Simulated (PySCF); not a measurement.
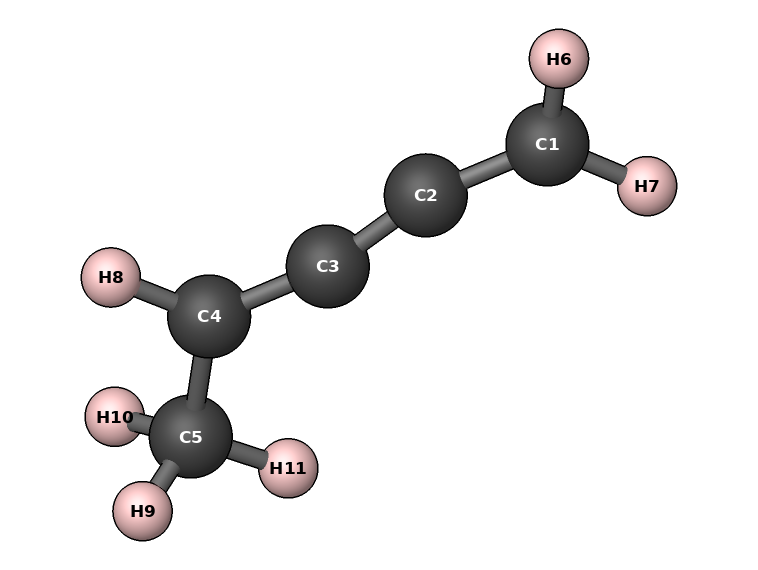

Geometry: a frame of a GFN2-xTB molecular-dynamics simulation, not a minimum. Properties computed with GIAO PBE0/pcSseg-1 NMR shielding, non-relativistic, gas phase (PySCF 2.14.0). Principal shieldings σ11 ≤ σ22 ≤ σ33, span Ω = σ33 − σ11, skew κ = 3(σiso − σ22)/Ω.

Question. Which C atom has the most anisotropic shielding?

Answer. C4, with a span of 165 ppm.

Give the shielding tensors of the C atoms.

```tsv
atom	σ11	σ22	σ33	σiso	Ω	κ
C1	19.0	70.9	167.4	85.8	148.4	0.30
C2	−33.6	11.5	27.6	1.8	61.3	−0.47
C3	−25.3	4.8	38.9	6.2	64.2	0.06
C4	−6.6	38.1	158.7	63.4	165.4	0.46
C5	139.1	160.1	189.5	162.9	50.5	0.17
```

Shieldings and span in ppm.

Run time: the PBE0/pcSseg-1 NMR shielding run behind this (11 atoms in its input) took 5.6 s on one thread of Arm Neoverse V1, with a peak memory of 0.52 GiB. The host was shared with other jobs, which can slow a run.
